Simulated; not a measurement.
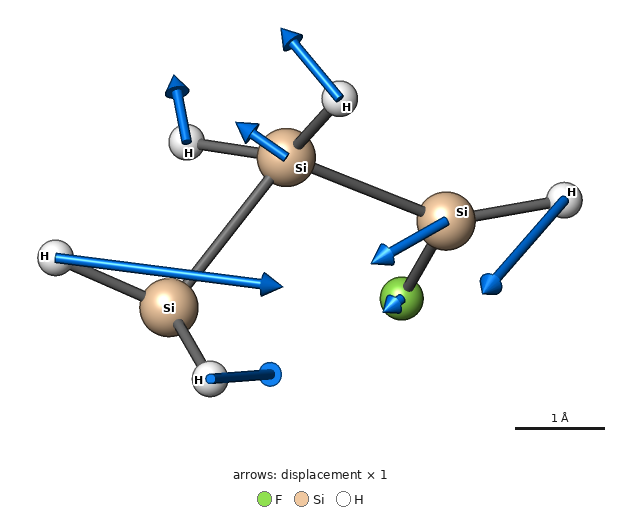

This is a relaxation of Si3H5F. The starting structure is drawn; blue arrows show the displacements, at their true length. The two geometries are superimposed by the best rigid fit.

Style: ball-and-stick. Shown from a free direction.

The run was meant to prepare an end point of a later path (hydrogen shift) calculation, from a guessed geometry; whether the relaxed structure still is that end point isn't judged here.

Theory: RKS PBE-D4/cc-pVDZ. Set-up: no spin polarisation; force threshold 0.02 eV/Å; at most 50 steps.

Q: Which element moves most?

A: Hydrogen: up to 2.68 Å, against 1.10 Å for silicon.

Q: Describe the change and its energy.

A: An H atom moves most after the best rigid fit: 2.68 Å. Largest moves by element: H 2.68 Å, Si 1.10 Å, F 0.32 Å. Near-neighbour distances that change, for instance: H–Si 4.411 → 1.698 Å, Si–Si 3.796 → 2.713 Å, H–Si 1.469 → 1.712 Å, Si–Si 2.312 → 2.430 Å. New bonds form: H–Si (4.41 → 1.70 Å). Among the angles between lasting bonds that change: Si–Si–Si 113.5° → 70.2°, Si–Si–H 81.3° → 120.9°, Si–Si–H 119.6° → 87.3°. Over 31 accepted moves (34 points after the start) the energy falls by 2.870 eV. The largest force component goes from 1.7 to 0.019 eV/Å. The line search rejected the trial steps at points 29, 31, 33 of the run, counted from 0. The run took 73 s on 2 threads of Arm Neoverse V1, on a shared host, peak memory 0.19 GiB.
